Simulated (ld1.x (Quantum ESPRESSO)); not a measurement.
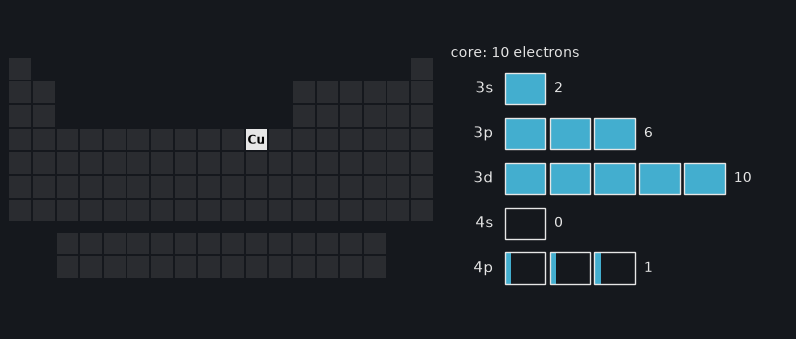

Left, the place of copper in the periodic table; right, the valence shells of the reference configuration: a box for each of the 2l + 1 orbitals, shaded by the share of the shell that is filled, with the electron count at the right.

# Pseudopotential generation for Cu (part 1 of 2)

- system: copper (Cu, Z = 29), core [Ne], reference valence 3s2 3p6 3d10 4s0 4p1, valence charge 19.
- method: PAW potential, PBE, scalar-relativistic, made with ld1.x (Quantum ESPRESSO) 7.5

## The input
```
 &input
   title='Cu', zed=29., rel=1, dft='PBE', iswitch=3,
   config='[Ar] 3d10 4s0 4p1',
   nld=3, rlderiv=1.25, eminld=-11.0, emaxld=5.0, deld=0.04
 /
 &inputp
   pseudotype=3, lpaw=.true., tm=.true., lloc=-1, rcloc=0.95,
   nlcc=.true., new_core_ps=.true.,
   which_augfun='BESSEL', rmatch_augfun=0.65,
   file_pseudopw='Cu.UPF', file_wfcaegen='ae.wfc', file_wfcncgen='nc.wfc', file_beta='beta', file_chi='chi', file_wfcusgen='us.wfc'
 /
6
3S  1  0   2.00   0.00  0.95  1.10  0.0
4S  2  0   0.00   0.00  0.95  1.10  0.0
3P  2  1   6.00   0.00  1.05  1.15  0.0
4P  3  1   1.00   0.00  1.05  1.15  0.0
3D  3  2  10.00   0.00  0.80  1.10  0.0
3D  3  2   0.00   0.05  0.80  1.10  0.0
 &test
   configts(1)='3s2 3p6 3d10 4s0 4p1'
 /
```

## Input of the test run
```
 &input
   title='Cu', zed=29., rel=1, dft='PBE', iswitch=2,
   config='[Ar] 3d10 4s0 4p1'
 /
 &test
   file_pseudo='Cu.UPF', nconf=8,
   configts(1)='3s2 3p6 3d10 4s0 4p1',
   configts(2)='3s2 3p6 3d10 4s1 4p0',
   configts(3)='3s2 3p6 3d10 4s0 4p0',
   configts(4)='3s2 3p6 3d9 4s0 4p0',
   configts(5)='3s2 3p5 3d10 4s1 4p0',
   configts(6)='3s2 3p6 3d7 4s0 4p0',
   configts(7)='3s2 3p6 3d10 4s0.5 4p0',
   configts(8)='3s1 3p6 3d10 4s1 4p0'
 /
```

Command:
```bash
ld1.x < Cu.in > Cu.out
```

## Output
```
     Program LD1 v.7.5
     --------------------------- All-electron run ----------------------------

     Cu
     scalar relativistic calculation

     atomic number is 29.00
     dft =PBE   lsd =0 sic =0 latt =0  beta=0.20 tr2=1.0E-14
     Exchange-correlation= PBE
                           (   1   4   3   4   0   0   0)
     mesh =1199 r(mesh) = 100.25372 a.u. xmin = -7.00 dx = 0.01250
     1 Ry =  13.60569312 eV, c = 137.03599908

     n l     nl                  e(Ry)          e(Ha)          e(eV)
     1 0     1S 1( 2.00)      -650.7051      -325.3526     -8853.2942
     2 0     2S 1( 2.00)       -78.2353       -39.1176     -1064.4451
     2 1     2P 1( 6.00)       -67.5422       -33.7711      -918.9589
     3 0     3S 1( 2.00)        -8.5869        -4.2934      -116.8306
     3 1     3P 1( 6.00)        -5.4600        -2.7300       -74.2876
     3 2     3D 1(10.00)        -0.5257        -0.2629        -7.1526
     4 0     4S 1( 0.00)        -0.4461        -0.2231        -6.0698
     4 1     4P 1( 1.00)        -0.1260        -0.0630        -1.7148

     final scf error:  3.6E-15 reached in  34 iterations

     Etot =   -3309.397502 Ry,   -1654.698751 Ha,  -45026.646836 eV

     Ekin =    3358.624779 Ry,    1679.312389 Ha,   45696.418052 eV
     Encl =   -7964.394061 Ry,   -3982.197031 Ha, -108361.101510 eV
     Eh   =    1431.337197 Ry,     715.668598 Ha,   19474.334651 eV
     Exc  =    -134.965416 Ry,     -67.482708 Ha,   -1836.298029 eV

     normalization and overlap integrals

     s(1S/1S) =  1.000000  <r> =   0.0521  <r2> =    0.0037  r(max) =   0.0341
     s(2S/2S) =  1.000000  <r> =   0.2352  <r2> =    0.0653  r(max) =   0.1960
     s(2P/2P) =  1.000000  <r> =   0.2064  <r2> =    0.0523  r(max) =   0.1585
     s(3S/3S) =  1.000000  <r> =   0.7123  <r2> =    0.5870  r(max) =   0.6112
     s(3P/3P) =  1.000000  <r> =   0.7500  <r2> =    0.6660  r(max) =   0.6189
     s(3D/3D) =  1.000000  <r> =   1.0293  <r2> =    1.4925  r(max) =   0.6036
     s(4S/4S) =  1.000000  <r> =   2.8139  <r2> =    9.3218  r(max) =   2.2149
     s(4P/4P) =  1.000000  <r> =   4.5203  <r2> =   24.8609  r(max) =   3.3458

     ------------------------ End of All-electron run ------------------------

     --------------------- Generating PAW atomic setup --------------------

      Generating local potential from pseudized AE potential:
      Matching radius rcloc =   0.9500

      Local pseudo, rcloc= 0.959 Estimated cut-off energy=    27.12 Ry

      Computing core charge for nlcc:

       r > 0.33 : true rho core
      Core charge pseudized with two Bessel functions
      Integrated core pseudo-charge :   7.53
      Wfc-us  3S rcutus= 1.114  Estimated cut-off energy=    42.96 Ry
      Wfc-us  4S rcutus= 1.114  Estimated cut-off energy=    86.08 Ry
      Wfc-us  3P rcutus= 1.142  Estimated cut-off energy=    63.73 Ry
      Wfc-us  4P rcutus= 1.142  Estimated cut-off energy=   115.00 Ry
      Wfc-us  3D rcutus= 1.114  Estimated cut-off energy=    92.48 Ry
      Wfc-us  3D rcutus= 1.114  Estimated cut-off energy=    95.72 Ry

     Required augmentation: BESSEL   radius:    0.650000
     Suggested rho cutoff for augmentation: 234.53 Ry

     Estimated PAW energy = -486.311379 Ryd

     The PAW screened D coefficients
    11.82208     4.30263     0.00000     0.00000     0.00000     0.00000
     4.30263     1.33416     0.00000     0.00000     0.00000     0.00000
     0.00000     0.00000    -1.20774     0.17424     0.00000     0.00000
     0.00000     0.00000     0.17424     0.00721     0.00000     0.00000
     0.00000     0.00000     0.00000     0.00000    -1.85040    -1.12343
     0.00000     0.00000     0.00000     0.00000    -1.12343    -0.67865

     The PAW descreened D coefficients (US)
     1.06615    -0.82264     0.00000     0.00000     0.00000     0.00000
    -0.82264    -0.67998     0.00000     0.00000     0.00000     0.00000
     0.00000     0.00000     5.37637    -0.27811     0.00000     0.00000
     0.00000     0.00000    -0.27811    -0.29731     0.00000     0.00000
     0.00000     0.00000     0.00000     0.00000     7.73264     5.04611
     0.00000     0.00000     0.00000     0.00000     5.04611     3.29170

     ------------------- End of pseudopotential generation -------------------

     --------------------------- All-electron run ----------------------------

     Cu
     scalar relativistic calculation

     atomic number is 29.00
     dft = SLA  PW   PBX  PBC   lsd =0 sic =0 latt =0  beta=0.20 tr2=1.0E-14
     Exchange-correlation=  SLA  PW   PBX  PBC
                           (   1   4   3   4   0   0   0)
     mesh =1199 r(mesh) = 100.25372 a.u. xmin = -7.00 dx = 0.01250
     1 Ry =  13.60569312 eV, c = 137.03599908

     n l     nl                  e(Ry)          e(Ha)          e(eV)
     1 0     1S 1( 2.00)      -650.7051      -325.3526     -8853.2942
     2 0     2S 1( 2.00)       -78.2353       -39.1176     -1064.4451
     2 1     2P 1( 6.00)       -67.5422       -33.7711      -918.9589
     3 0     3S 1( 2.00)        -8.5869        -4.2934      -116.8306
     3 1     3P 1( 6.00)        -5.4600        -2.7300       -74.2876
     3 2     3D 1(10.00)        -0.5257        -0.2629        -7.1526
     4 0     4S 1( 0.00)        -0.4461        -0.2231        -6.0698
     4 1     4P 1( 1.00)        -0.1260        -0.0630        -1.7148

     final scf error:  3.6E-15 reached in  34 iterations

     Etot =   -3309.397502 Ry,   -1654.698751 Ha,  -45026.646836 eV

     Ekin =    3358.624779 Ry,    1679.312389 Ha,   45696.418052 eV
     Encl =   -7964.394061 Ry,   -3982.197031 Ha, -108361.101510 eV
     Eh   =    1431.337197 Ry,     715.668598 Ha,   19474.334651 eV
     Exc  =    -134.965416 Ry,     -67.482708 Ha,   -1836.298029 eV

     normalization and overlap integrals

     s(1S/1S) =  1.000000  <r> =   0.0521  <r2> =    0.0037  r(max) =   0.0341
     s(2S/2S) =  1.000000  <r> =   0.2352  <r2> =    0.0653  r(max) =   0.1960
     s(2P/2P) =  1.000000  <r> =   0.2064  <r2> =    0.0523  r(max) =   0.1585
     s(3S/3S) =  1.000000  <r> =   0.7123  <r2> =    0.5870  r(max) =   0.6112
     s(3P/3P) =  1.000000  <r> =   0.7500  <r2> =    0.6660  r(max) =   0.6189
     s(3D/3D) =  1.000000  <r> =   1.0293  <r2> =    1.4925  r(max) =   0.6036
     s(4S/4S) =  1.000000  <r> =   2.8139  <r2> =    9.3218  r(max) =   2.2149
     s(4P/4P) =  1.000000  <r> =   4.5203  <r2> =   24.8609  r(max) =   3.3458

     ------------------------ End of All-electron run ------------------------

     Computing logarithmic derivative in   1.25417
     Computing logarithmic derivative in   1.25417
     Computing the partial wave expansion
     R is outside the sphere for l=    0 j= 0.00
     R is outside the sphere for l=    0 j= 0.00
     R is outside the sphere for l=    1 j= 0.00
     R is outside the sphere for l=    1 j= 0.00
     R is outside the sphere for l=    2 j= 0.00
     R is outside the sphere for l=    2 j= 0.00

     ---------------------- Testing the pseudopotential ----------------------

     Cu
     scalar relativistic calculation

     atomic number is 29.00   valence charge is 19.00
     dft = SLA  PW   PBX  PBC   lsd =0 sic =0 latt =0  beta=0.20 tr2=1.0E-14
     mesh =1199 r(mesh) = 100.25372 xmin = -7.00 dx = 0.01250

     n l     nl             e AE (Ry)        e PS (Ry)    De AE-PS (Ry)
     1 0     3S   1( 2.00)       -8.58689       -8.58691        0.00002
     2 1     3P   1( 6.00)       -5.46003       -5.46006        0.00003
     3 2     3D   1(10.00)       -0.52571       -0.52573        0.00003
     2 0     4S   1( 0.00)       -0.44612       -0.44612        0.00000
     3 1     4P   1( 1.00)       -0.12603       -0.12604        0.00000

     eps = 9.9E-15  iter = 13

     Etot =   -3309.397502 Ry,   -1654.698751 Ha,  -45026.646836 eV
     Etotps =  -486.311410 Ry,    -243.155705 Ha,   -6616.603802 eV

     Ekin =     437.932699 Ry,     218.966350 Ha,    5958.377913 eV
     Encl =   -1139.619605 Ry,    -569.809802 Ha,  -15505.314619 eV
     Ehrt =     350.340872 Ry,     175.170436 Ha,    4766.630396 eV
     Ecxc =    -134.965376 Ry,     -67.482688 Ha,   -1836.297492 eV
     (Ecc =     -45.152493 Ry,     -22.576246 Ha,    -614.330959 eV)

     ---------------------- End of pseudopotential test ----------------------
```

## Output of the test run (extracts)
```
     ---------------------- Testing the pseudopotential ----------------------

     Cu
     scalar relativistic calculation

     atomic number is 29.00   valence charge is 19.00
     dft =SLA  PW   PBX  PBC   lsd =0 sic =0 latt =0  beta=0.20 tr2=1.0E-14
     mesh =1199 r(mesh) = 100.25372 xmin = -7.00 dx = 0.01250

     n l     nl             e AE (Ry)        e PS (Ry)    De AE-PS (Ry)
     1 0     3S   1( 2.00)       -8.58689       -8.58691        0.00002
     2 1     3P   1( 6.00)       -5.46003       -5.46006        0.00003
     3 2     3D   1(10.00)       -0.52571       -0.52573        0.00003
     2 0     4S   1( 0.00)       -0.44612       -0.44612        0.00000
     3 1     4P   1( 1.00)       -0.12603       -0.12604        0.00000

     eps = 9.1E-15  iter = 13

     Etot =   -3309.397502 Ry,   -1654.698751 Ha,  -45026.646835 eV
     Etotps =  -486.311410 Ry,    -243.155705 Ha,   -6616.603802 eV

     Ekin =     437.932700 Ry,     218.966350 Ha,    5958.377921 eV
     Encl =   -1139.619605 Ry,    -569.809803 Ha,  -15505.314627 eV
     Ehrt =     350.340872 Ry,     175.170436 Ha,    4766.630396 eV
     Ecxc =    -134.965376 Ry,     -67.482688 Ha,   -1836.297492 eV
     (Ecc =     -45.152493 Ry,     -22.576246 Ha,    -614.330959 eV)

     ---------------------- End of pseudopotential test ----------------------

     ---------------------- Testing the pseudopotential ----------------------

     Cu
     scalar relativistic calculation

     atomic number is 29.00   valence charge is 19.00
     dft =SLA  PW   PBX  PBC   lsd =0 sic =0 latt =0  beta=0.20 tr2=1.0E-14
     mesh =1199 r(mesh) = 100.25372 xmin = -7.00 dx = 0.01250

     n l     nl             e AE (Ry)        e PS (Ry)    De AE-PS (Ry)
     1 0     3S   1( 2.00)       -8.43051       -8.43127        0.00075
     2 1     3P   1( 6.00)       -5.30241       -5.30273        0.00031
     3 2     3D   1(10.00)       -0.37027       -0.37031        0.00004
     2 0     4S   1( 1.00)       -0.33878       -0.33881        0.00003
     3 1     4P   1( 0.00)       -0.05121       -0.05125        0.00004

     eps = 5.5E-15  iter = 14

     Etot =   -3309.701531 Ry,   -1654.850765 Ha,  -45030.783357 eV
     Etotps =  -486.615491 Ry,    -243.307746 Ha,   -6620.741041 eV
     dEtot_ae =      -0.304029 Ry
     dEtot_ps =      -0.304081 Ry,   Delta E=       0.000053 Ry

     Ekin =     438.073385 Ry,     219.036692 Ha,    5960.292035 eV
     Encl =   -1142.896900 Ry,    -571.448450 Ha,  -15549.904488 eV
     Ehrt =     353.274806 Ry,     176.637403 Ha,    4806.548605 eV
     Ecxc =    -135.066782 Ry,     -67.533391 Ha,   -1837.677193 eV
     (Ecc =     -45.152493 Ry,     -22.576246 Ha,    -614.330959 eV)

     ---------------------- End of pseudopotential test ----------------------

     ---------------------- Testing the pseudopotential ----------------------

     Cu
     scalar relativistic calculation

     atomic number is 29.00   valence charge is 19.00
     dft =SLA  PW   PBX  PBC   lsd =0 sic =0 latt =0  beta=0.20 tr2=1.0E-14
     mesh =1199 r(mesh) = 100.25372 xmin = -7.00 dx = 0.01250

     n l     nl             e AE (Ry)        e PS (Ry)    De AE-PS (Ry)
     1 0     3S   1( 2.00)       -9.06400       -9.06274       -0.00125
     2 1     3P   1( 6.00)       -5.93825       -5.93778       -0.00047
     3 2     3D   1(10.00)       -1.00387       -1.00387       -0.00000
     2 0     4S   1( 0.00)       -0.87409       -0.87402       -0.00007
     3 1     4P   1( 0.00)       -0.48142       -0.48136       -0.00005

     eps = 7.7E-15  iter = 12

     Etot =   -3309.102669 Ry,   -1654.551334 Ha,  -45022.635421 eV
     Etotps =  -486.016561 Ry,    -243.008280 Ha,   -6612.592179 eV
     dEtot_ae =       0.294834 Ry
     dEtot_ps =       0.294849 Ry,   Delta E=      -0.000015 Ry

     Ekin =     437.970609 Ry,     218.985304 Ha,    5958.893697 eV
     Encl =   -1130.732668 Ry,    -565.366334 Ha,  -15384.401681 eV
     Ehrt =     341.518549 Ry,     170.759275 Ha,    4646.596578 eV
     Ecxc =    -134.773051 Ry,     -67.386526 Ha,   -1833.680773 eV
     (Ecc =     -45.152493 Ry,     -22.576246 Ha,    -614.330959 eV)

     ---------------------- End of pseudopotential test ----------------------
```

(Continued in part 2.) Outcome of the run: generated, but the overlap operator is not positive, so unusable.

Timing: the calculation behind this needed 1.9 s of wall time on one thread (processor not recorded).
